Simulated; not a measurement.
# The band structure of MoSO

A single layer of MoSO with a hexagonal cell, 2.8 Å from its lowest to its highest nuclei; a = 3.000 Å in the plane. The bands below were calculated with the PBE functional (a plane-wave cutoff of 420 eV and 12 × 12 × 1 k-points). Dots are the computed points. Zero is the top of the valence band.

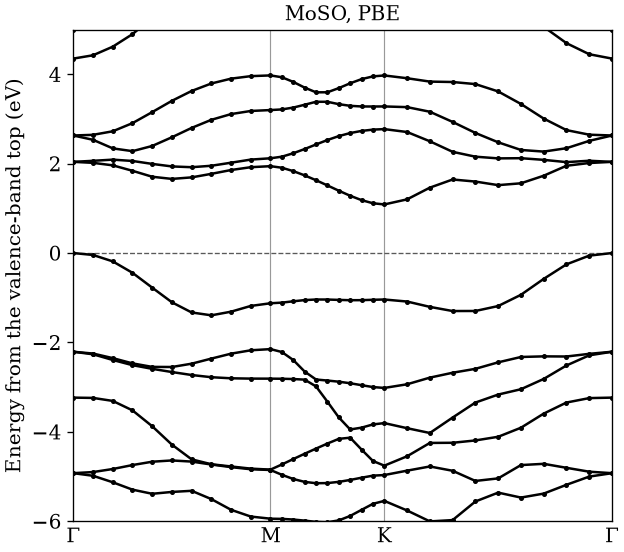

## Questions

1. Where on the path is the highest filled state?
2. Where does the lowest empty state lie?
3. Is the gap on this path direct, and how large is it?

## Answers

1. At Γ.
2. At K.
3. Indirect, 1.09 eV; the smallest vertical gap is 2.04 eV.

Gaps from PBE tend to fall short of measured ones, often by a third or more. Spin–orbit coupling isn't included.

The run (SCF and bands, PBE, MoSO, 3 atoms, k-mesh 12×12×1, cutoff 420 eV) took 74 s on 4 threads of Arm Neoverse V1, shared host.
